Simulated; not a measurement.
# States layer by layer in K/Fe(100)

The density of states of K/Fe(100), projected onto the atoms of each layer (PBE, 5 × 5 k-points in the plane). Symbols along the top name the layers, the dashed line is the Fermi level. The brightest or darkest 1 % of values share one colour.

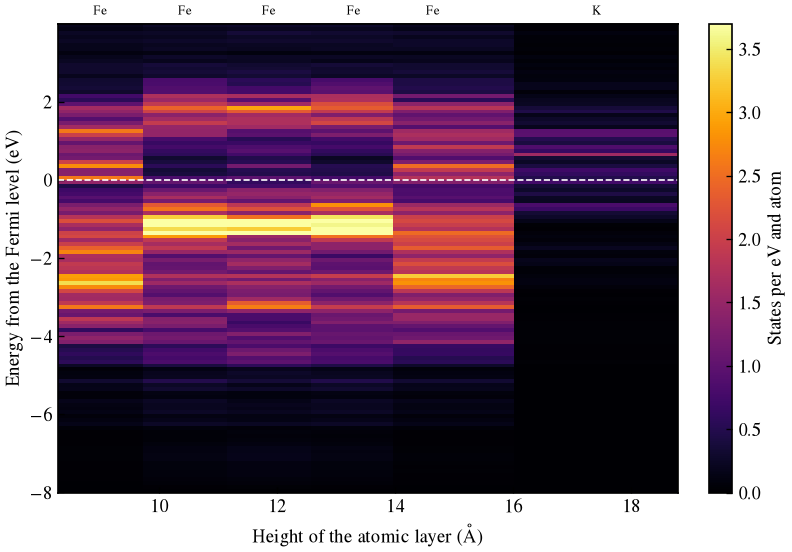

Within 1 eV of the Fermi level the Fe layers at 9.0 and 14.6 Å have the most states, 1.38 per eV and atom, and the K layer at 17.4 Å (one atom a cell, where full layers have four) the fewest, 0.53. There is one K atom to 32.9 Å² of surface. K sits on the upper face alone, in hollows; whether it would rather sit elsewhere isn't told here. The lower face is bare.

Unless a measurement is named, the values are calculated.

Measured cost: 12 min on 4 threads of Arm Neoverse V1, shared host (relaxation of atoms and DOS, PBE, spin-polarised, KFe20, 21 atoms, k-mesh 5×5×1, cutoff 420 eV).
